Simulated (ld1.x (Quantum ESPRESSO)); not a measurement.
# Pseudopotential generation for Pt: TM, PBE

Aim: build the potential from the settings below, then test how well it stands in for the atom: other configurations, scattering, ghost states and the plane-wave cutoff that it needs.

Program: ld1.x (Quantum ESPRESSO) 7.5. Reference atom: PBE, scalar-relativistic, spherical and spin-unpolarised. All values are calculated.

## Step 1: Starting point

The settings as typed:

```json
{
 "element": "platinum (Pt, Z = 78)",
 "type": "norm-conserving Troullier–Martins (Kleinman–Bylander form)",
 "frozen core": "[Xe] 4f14",
 "valence charge": "10",
 "reference configuration": "5d9 6s1 6p0",
 "partial waves": "6p (bound, empty): rc 3.62 bohr; 5d (bound): rc 1.74 bohr; 6s (bound): rc 1.56 bohr",
 "local potential": "the s channel",
 "core correction": "not asked for"
}
```

The nodes and maxima of the atom's own shells, from an earlier all-electron run, set the scale for the radii.

All-electron outer shells of the reference configuration (PBE, scalar-relativistic, ld1.x):

| shell | level (eV) | outermost node (bohr) | outermost maximum (bohr) |
| --- | --- | --- | --- |
| 4f | -70.08 | – | 0.38 |
| 5p | -56.02 | 0.53 | 0.98 |
| 5d | -6.14 | 0.57 | 1.26 |
| 6s | -5.66 | 1.14 | 2.38 |
| 6p | -0.84 | 1.36 | 3.69 |

## Step 2: Generating the potential

The input, Pt.in:

```
 &input
   title='Pt', zed=78., rel=1, dft='PBE', iswitch=3,
   config='[Xe] 4f14 5d9 6s1 6p0',
   nld=3, rlderiv=3.95, eminld=-2.0, emaxld=5.0, deld=0.02
 /
 &inputp
   pseudotype=2, tm=.true., lloc=0,
   nlcc=.false.,
   file_pseudopw='Pt.UPF', file_wfcaegen='ae.wfc', file_wfcncgen='nc.wfc', file_beta='beta', file_chi='chi'
 /
3
6P  2  1   0.00   0.00  3.62  3.62  0.0
5D  3  2   9.00   0.00  1.74  1.74  0.0
6S  1  0   1.00   0.00  1.56  1.56  0.0
 &test
   configts(1)='5d9 6s1 6p0'
 /
```

Started as:

```console
$ ld1.x < Pt.in > Pt.out
```

The output, Pt.out (without the banner and most projector matrices):

```text
     Program LD1 v.7.5
     --------------------------- All-electron run ----------------------------

     Pt
     scalar relativistic calculation

     atomic number is 78.00
     dft =PBE   lsd =0 sic =0 latt =0  beta=0.20 tr2=1.0E-14
     Exchange-correlation= PBE
                           (   1   4   3   4   0   0   0)
     mesh =1277 r(mesh) =  98.81913 a.u. xmin = -7.00 dx = 0.01250
     1 Ry =  13.60569312 eV, c = 137.03599908

     n l     nl                  e(Ry)          e(Ha)          e(eV)
     1 0     1S 1( 2.00)     -5765.1789     -2882.5894    -78439.2542
     2 0     2S 1( 2.00)     -1012.7710      -506.3855    -13779.4512
     2 1     2P 1( 6.00)      -877.5779      -438.7889    -11940.0552
     3 0     3S 1( 2.00)      -237.8928      -118.9464     -3236.6959
     3 1     3P 1( 6.00)      -198.5305       -99.2653     -2701.1453
     4 0     4S 1( 2.00)       -51.1201       -25.5601      -695.5248
     4 1     4P 1( 6.00)       -38.2145       -19.1072      -519.9347
     3 2     3D 1(10.00)      -155.8883       -77.9441     -2120.9682
     5 0     5S 1( 2.00)        -7.4835        -3.7418      -101.8186
     5 1     5P 1( 6.00)        -4.1173        -2.0586       -56.0182
     4 2     4D 1(10.00)       -22.5518       -11.2759      -306.8335
     4 3     4F 1(14.00)        -5.1506        -2.5753       -70.0775
     5 2     5D 1( 9.00)        -0.4514        -0.2257        -6.1410
     6 0     6S 1( 1.00)        -0.4159        -0.2080        -5.6590
     6 1     6P 1( 0.00)        -0.0618        -0.0309        -0.8404

     final scf error:  8.4E-15 reached in  33 iterations

     Etot =  -36827.040744 Ry,  -18413.520372 Ha, -501057.414987 eV

     Ekin =   41083.472486 Ry,   20541.736243 Ha,  558969.119073 eV
     Encl =  -91527.342179 Ry,  -45763.671089 Ha,-1245292.930048 eV
     Eh   =   14325.193858 Ry,    7162.596929 Ha,  194904.191556 eV
     Exc  =    -708.364909 Ry,    -354.182454 Ha,   -9637.795568 eV

     normalization and overlap integrals

     s(1S/1S) =  1.000000  <r> =   0.0171  <r2> =    0.0004  r(max) =   0.0106
     s(2S/2S) =  1.000000  <r> =   0.0723  <r2> =    0.0062  r(max) =   0.0612
     s(2P/2P) =  1.000000  <r> =   0.0652  <r2> =    0.0052  r(max) =   0.0507
     s(3S/3S) =  1.000000  <r> =   0.1871  <r2> =    0.0400  r(max) =   0.1726
     s(3P/3P) =  1.000000  <r> =   0.1882  <r2> =    0.0411  r(max) =   0.1726
     s(4S/4S) =  1.000000  <r> =   0.4150  <r2> =    0.1944  r(max) =   0.3890
     s(4P/4P) =  1.000000  <r> =   0.4419  <r2> =    0.2219  r(max) =   0.4089
     s(3D/3D) =  1.000000  <r> =   0.1704  <r2> =    0.0340  r(max) =   0.1396
     s(5S/5S) =  1.000000  <r> =   0.9525  <r2> =    1.0184  r(max) =   0.8657
     s(5P/5P) =  1.000000  <r> =   1.1047  <r2> =    1.3824  r(max) =   0.9810
     s(4D/4D) =  1.000000  <r> =   0.4682  <r2> =    0.2534  r(max) =   0.4193
     s(4F/4F) =  1.000000  <r> =   0.5162  <r2> =    0.3247  r(max) =   0.3842
     s(5D/5D) =  1.000000  <r> =   1.6991  <r2> =    3.5189  r(max) =   1.2596
     s(6S/6S) =  1.000000  <r> =   2.9330  <r2> =    9.9362  r(max) =   2.3828
     s(6P/6P) =  1.000000  <r> =   5.0579  <r2> =   31.0052  r(max) =   3.6906

     ------------------------ End of All-electron run ------------------------

     --------------------- Generating NC pseudopotential ---------------------

      Generating local pot.: lloc=0, matching radius rcloc =   1.5600

      Wfc   6P  rcut= 3.645  Using Troullier-Martins method

      Wfc   5D  rcut= 1.722  Using Troullier-Martins method

     ------------------- End of pseudopotential generation -------------------

     [... the all-electron block is printed once more ...]


     Computing logarithmic derivative in   3.95334
     Computing logarithmic derivative in   3.95334
     Computing the partial wave expansion
       no projector for channel:   0
     R is outside the sphere for l=    1 j= 0.00
     R is outside the sphere for l=    2 j= 0.00

     ---------------------- Testing the pseudopotential ----------------------

     Pt
     scalar relativistic calculation

     atomic number is 78.00   valence charge is 10.00
     dft =PBE   lsd =0 sic =0 latt =0  beta=0.20 tr2=1.0E-14
     mesh =1277 r(mesh) =  98.81913 xmin = -7.00 dx = 0.01250

     n l     nl             e AE (Ry)        e PS (Ry)    De AE-PS (Ry)
     3 2     5D   1( 9.00)       -0.45135       -0.45136        0.00000
     1 0     6S   1( 1.00)       -0.41593       -0.41592       -0.00001
     2 1     6P   1( 0.00)       -0.06177       -0.06177        0.00000

     eps = 9.4E-15  iter = 63

     Etot =  -36827.040744 Ry,  -18413.520372 Ha, -501057.414987 eV
     Etotps =   -52.341892 Ry,     -26.170946 Ha,    -712.147716 eV

     Ekin =      41.232862 Ry,      20.616431 Ha,     561.001671 eV
     Encl =     -52.196346 Ry,     -26.098173 Ha,    -710.167466 eV
     Ehrt =      50.450410 Ry,      25.225205 Ha,     686.412796 eV
     Ecxc =      -8.710718 Ry,      -4.355359 Ha,    -118.515353 eV
     Epseu=     -83.118100 Ry,     -41.559050 Ha,   -1130.879364 eV

     ---------------------- End of pseudopotential test ----------------------
```

Wall time 2.2 s (1 thread of Neoverse-V1, shared host). This counts the later configuration tests of the new file too.

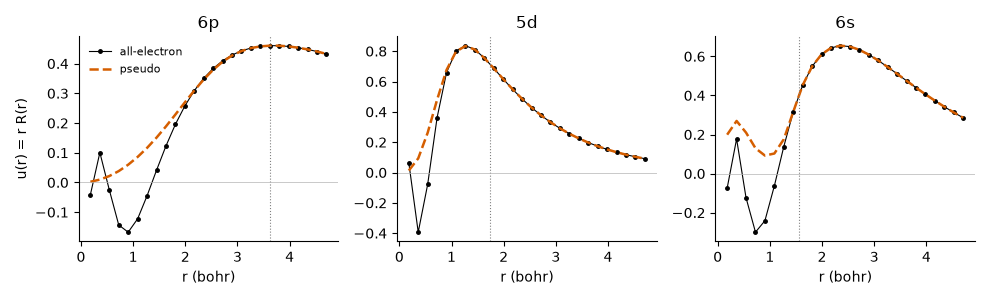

Bound waves of the atom and their pseudo partners (6p, 5d, 6s), with the matching radii dotted. The curves join 26 sampled radii, too few to resolve the innermost nodes.

## Step 3: Configuration tests

The input, Pt.test.in:

```
 &input
   title='Pt', zed=78., rel=1, dft='PBE', iswitch=2,
   config='[Xe] 4f14 5d9 6s1 6p0'
 /
 &test
   file_pseudo='Pt.UPF', nconf=8,
   configts(1)='5d9 6s1 6p0',
   configts(2)='5d9 6s0 6p0',
   configts(3)='5d8 6s0 6p0',
   configts(4)='5d7 6s0 6p0',
   configts(5)='5d8 6s1 6p1',
   configts(6)='5d8 6s2 6p0',
   configts(7)='5d6 6s0 6p0',
   configts(8)='5d8 6s1 6p0'
 /
```

Started as:

```console
$ ld1.x < Pt.test.in > Pt.test.out
```

Pt.test.out, the pseudopotential blocks, each with the warnings that came before it:

```text
     ---------------------- Testing the pseudopotential ----------------------

     Pt
     scalar relativistic calculation

     atomic number is 78.00   valence charge is 10.00
     dft =PBE   lsd =0 sic =0 latt =0  beta=0.20 tr2=1.0E-14
     mesh =1277 r(mesh) =  98.81913 xmin = -7.00 dx = 0.01250

     n l     nl             e AE (Ry)        e PS (Ry)    De AE-PS (Ry)
     3 2     5D   1( 9.00)       -0.45135       -0.45136        0.00000
     1 0     6S   1( 1.00)       -0.41593       -0.41592       -0.00001
     2 1     6P   1( 0.00)       -0.06177       -0.06177        0.00000

     eps = 6.6E-15  iter = 55

     Etot =  -36827.040744 Ry,  -18413.520372 Ha, -501057.414987 eV
     Etotps =   -52.341892 Ry,     -26.170946 Ha,    -712.147718 eV

     Ekin =      41.232862 Ry,      20.616431 Ha,     561.001668 eV
     Encl =     -52.196346 Ry,     -26.098173 Ha,    -710.167466 eV
     Ehrt =      50.450410 Ry,      25.225205 Ha,     686.412796 eV
     Ecxc =      -8.710718 Ry,      -4.355359 Ha,    -118.515353 eV
     Epseu=     -83.118100 Ry,     -41.559050 Ha,   -1130.879364 eV

     ---------------------- End of pseudopotential test ----------------------

     ---------------------- Testing the pseudopotential ----------------------

     Pt
     [...]
     n l     nl             e AE (Ry)        e PS (Ry)    De AE-PS (Ry)
     3 2     5D   1( 9.00)       -1.05131       -1.04971       -0.00160
     1 0     6S   1( 0.00)       -0.94666       -0.94316       -0.00350
     2 1     6P   1( 0.00)       -0.48931       -0.48866       -0.00065

     eps = 2.9E-15  iter =  7

     Etot =  -36826.365005 Ry,  -18413.182502 Ha, -501048.221089 eV
     Etotps =   -51.669578 Ry,     -25.834789 Ha,    -703.000425 eV
     dEtot_ae =       0.675739 Ry
     dEtot_ps =       0.672314 Ry,   Delta E=       0.003425 Ry

     [...]
     ---------------------- End of pseudopotential test ----------------------

     ---------------------- Testing the pseudopotential ----------------------

     Pt
     [...]
     n l     nl             e AE (Ry)        e PS (Ry)    De AE-PS (Ry)
     3 2     5D   1( 8.00)       -1.90197       -1.90632        0.00434
     1 0     6S   1( 0.00)       -1.62679       -1.65108        0.02429  !
     2 1     6P   1( 0.00)       -1.05468       -1.05219       -0.00249

     eps = 3.2E-15  iter = 10

     Etot =  -36824.897554 Ry,  -18412.448777 Ha, -501028.255408 eV
     Etotps =   -50.201091 Ry,     -25.100546 Ha,    -683.020641 eV
     dEtot_ae =       2.143189 Ry
     dEtot_ps =       2.140801 Ry,   Delta E=       0.002389 Ry

     [...]
     ---------------------- End of pseudopotential test ----------------------

     Warning: n=1, l=0 expected 0 nodes, found 1
     ---------------------- Testing the pseudopotential ----------------------

     Pt
     [...]
     n l     nl             e AE (Ry)        e PS (Ry)    De AE-PS (Ry)
     3 2     5D   1( 7.00)       -2.84915       -2.86553        0.01638  !
     1 0     6S   1( 0.00)       -2.37844       -2.64317        0.26473  !
     2 1     6P   1( 0.00)       -1.70109       -1.69778       -0.00331

     eps = 3.0E-15  iter = 14

     Etot =  -36822.529665 Ry,  -18411.264833 Ha, -500996.038641 eV
     Etotps =   -47.822834 Ry,     -23.911417 Ha,    -650.662800 eV
     dEtot_ae =       4.511078 Ry
     dEtot_ps =       4.519058 Ry,   Delta E=      -0.007980 Ry

     [...]
     ---------------------- End of pseudopotential test ----------------------

     ---------------------- Testing the pseudopotential ----------------------

     Pt
     [...]
     n l     nl             e AE (Ry)        e PS (Ry)    De AE-PS (Ry)
     3 2     5D   1( 8.00)       -0.73195       -0.65735       -0.07460  !
     1 0     6S   1( 1.00)       -0.58012       -0.60344        0.02332  !
     2 1     6P   1( 1.00)       -0.15448       -0.14862       -0.00586  !

     eps = 2.3E-15  iter = 28

     Etot =  -36826.558011 Ry,  -18413.279005 Ha, -501050.847068 eV
     Etotps =   -51.905045 Ry,     -25.952523 Ha,    -706.204120 eV
     dEtot_ae =       0.482733 Ry
     dEtot_ps =       0.436846 Ry,   Delta E=       0.045887 Ry

     [...]
     ---------------------- End of pseudopotential test ----------------------

     ---------------------- Testing the pseudopotential ----------------------

     Pt
     [...]
     n l     nl             e AE (Ry)        e PS (Ry)    De AE-PS (Ry)
     3 2     5D   1( 8.00)       -0.59130       -0.51087       -0.08043  !
     1 0     6S   1( 2.00)       -0.47787       -0.48278        0.00491
     2 1     6P   1( 0.00)       -0.08528       -0.07757       -0.00771  !

     eps = 2.3E-15  iter = 35

     Etot =  -36826.966904 Ry,  -18413.483452 Ha, -501056.410345 eV
     Etotps =   -52.332941 Ry,     -26.166470 Ha,    -712.025935 eV
     dEtot_ae =       0.073840 Ry
     dEtot_ps =       0.008951 Ry,   Delta E=       0.064889 Ry

     [...]
     ---------------------- End of pseudopotential test ----------------------

     ---------------------- Testing the pseudopotential ----------------------

     Pt
     [...]
     n l     nl             e AE (Ry)        e PS (Ry)    De AE-PS (Ry)
     3 2     5D   1( 6.00)       -3.87548       -3.90831        0.03283  !
     1 0     6S   1( 0.00)       -3.18993       -3.86654        0.67661  !
     2 1     6P   1( 0.00)       -2.41356       -2.41031       -0.00325

     eps = 1.3E-15  iter = 11

     Etot =  -36819.174261 Ry,  -18409.587130 Ha, -500950.386034 eV
     Etotps =   -44.442202 Ry,     -22.221101 Ha,    -604.666962 eV
     dEtot_ae =       7.866483 Ry
     dEtot_ps =       7.899690 Ry,   Delta E=      -0.033207 Ry

     [...]
     ---------------------- End of pseudopotential test ----------------------

     ---------------------- Testing the pseudopotential ----------------------

     Pt
     [...]
     n l     nl             e AE (Ry)        e PS (Ry)    De AE-PS (Ry)
     3 2     5D   1( 8.00)       -1.21272       -1.12551       -0.08721  !
     1 0     6S   1( 1.00)       -1.02650       -1.04481        0.01831  !
     2 1     6P   1( 0.00)       -0.53658       -0.52380       -0.01279  !

     eps = 6.8E-15  iter = 33

     Etot =  -36826.219990 Ry,  -18413.109995 Ha, -501046.248059 eV
     Etotps =   -51.576200 Ry,     -25.788100 Ha,    -701.729955 eV
     dEtot_ae =       0.820754 Ry
     dEtot_ps =       0.765692 Ry,   Delta E=       0.055063 Ry

     [...]
     ---------------------- End of pseudopotential test ----------------------
```

The tests as a table, with energies relative to 5d9 6s1 6p0. A star marks tests that logged a warning.

| valence configuration | charge | ΔE all-electron (eV) | error AE − PS (meV) |
| --- | --- | --- | --- |
| 5d9 6s0 6p0 | +1 | 9.194 | +47 |
| 5d8 6s0 6p0 | +2 | 29.160 | +33 |
| 5d7 6s0 6p0 * | +3 | 61.376 | -109 |
| 5d8 6s1 6p1 | 0 | 6.568 | +624 |
| 5d8 6s2 6p0 | 0 | 1.005 | +883 |
| 5d6 6s0 6p0 | +4 | 107.029 | -452 |
| 5d8 6s1 6p0 | +1 | 11.167 | +749 |

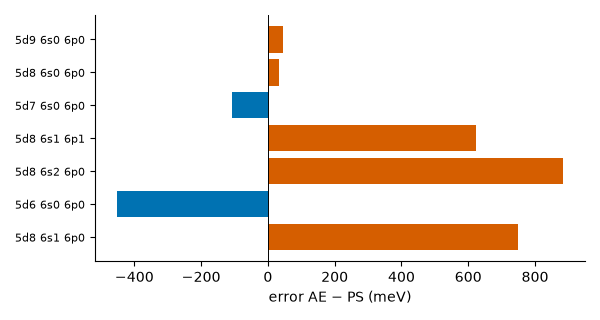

Error of the potential in each test configuration.

## Step 4: Logarithmic derivatives

Taken from the files of the generation run. The phase is arctan(r·u′/u) with u = r·R, unwrapped, with energies in Ry. A pole is an energy at which the radial function vanishes at the test radius. The pseudo phase is shifted by a multiple of π to meet the all-electron one at the reference energy. Levels narrower than the energy grid can be missing from the poles. The last column is the largest difference on the grid between −1 and +1 Ry.

| channel | radius (bohr) | reference (Ry) | poles AE | poles PS | window around the reference with phases within 0.05 rad (Ry) | largest difference near zero (rad) |
| --- | --- | --- | --- | --- | --- | --- |
| s | 3.95 | -0.42 | -0.12, 3.12 | -0.14, 0.17, 3.58 | below 0.0 | 3.078 |
| p | 3.95 | -0.06 | 0.68, 4.19 | 0.67, 4.04 | below 1.7 | 0.005 |
| d | 3.95 | -0.45 | -0.41, 2.06 | -0.41, 2.12 | below 0.8 | 0.048 |

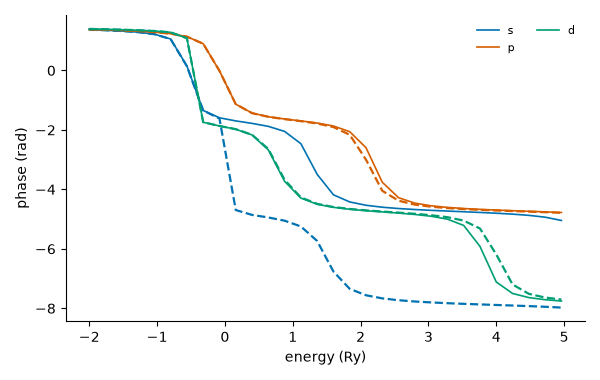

All-electron (solid) and pseudo (dashed) phases against energy.

## Step 5: Plane-wave convergence, by spherical Bessel functions

A separate test, outside the generator: the pseudo-atom's Hamiltonian at the reference potential is diagonalised in spherical Bessel functions j_l(qr) that vanish at 20 bohr, with q² up to the cutoff.

All-electron valence levels (Ry): 6p -0.0618, 5d -0.4513, 6s -0.4159. The lowest levels of each channel (Ry) by cutoff; the last column sums, over occupied levels, occupation times the distance from the level at 400 Ry. A positive value at high cutoff is not a bound level.

| cutoff (Ry) | p #1 | d #1 | s #1 | f #1 | Σ f·Δε (mRy) |
| --- | --- | --- | --- | --- | --- |
| 8 | -0.0616 | 0.0556 | -0.3528 | 0.1140 | 4625.2 |
| 12 | -0.0617 | 0.0089 | -0.3558 | 0.1140 | 4202.1 |
| 21 | -0.0617 | -0.3121 | -0.3884 | 0.1140 | 1280.6 |
| 30 | -0.0617 | -0.4281 | -0.4022 | 0.1140 | 223.3 |
| 40 | -0.0617 | -0.4504 | -0.4039 | 0.1140 | 20.7 |
| 55 | -0.0617 | -0.4513 | -0.4041 | 0.1140 | 12.7 |
| 70 | -0.0617 | -0.4513 | -0.4079 | 0.1140 | 8.3 |
| 90 | -0.0617 | -0.4513 | -0.4142 | 0.1140 | 1.7 |
| 120 | -0.0617 | -0.4513 | -0.4150 | 0.1140 | 0.9 |
| 160 | -0.0617 | -0.4513 | -0.4158 | 0.1140 | 0.2 |
| 400 | -0.0617 | -0.4513 | -0.4159 | 0.1140 | 0.0 |

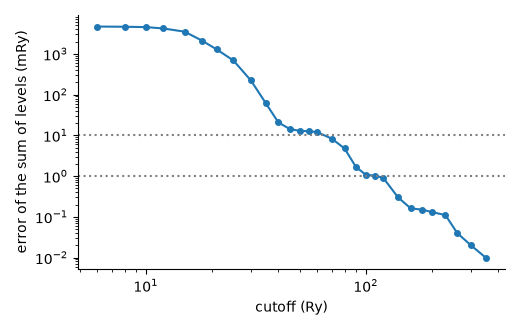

Occupation-weighted error of the valence levels against the cutoff; the dotted lines mark 10 and 1 mRy.

The sum stays within 10 mRy from 70 Ry and within 1 mRy from 120 Ry. The sum leaves out empty levels, which can need more. Ghost test: no level below the all-electron spectrum of its channel (p, d, s, f tested).

## Step 6: Results

| quantity | value |
| --- | --- |
| cutoffs for 10 and 1 mRy, occupied levels | 70 Ry and 120 Ry |
| bound ghosts | none found |
| largest test error (AE − PS) | +883 meV, for 5d8 6s2 6p0 |
| largest phase difference near zero energy, channels read | 3.078 rad |

**Reading.** The worst unpolarised test, 5d8 6s2 6p0, is off by 883 meV on 1.0 eV; by total energies transferability rates as poor. The potential is of middling hardness: the looser tolerance needs 70 Ry. The slowest occupied level is 6s: taken alone it needs 120 Ry to come within 1 mRy, against 40 Ry for 5d. The Bessel-basis test finds no level below the valence levels. Near zero energy the largest phase difference among the channels read is 3.08 rad, in the s channel. A step near π is an extra or missing state, not a misfit of shape. All of this concerns the isolated atom, not yet a solid.
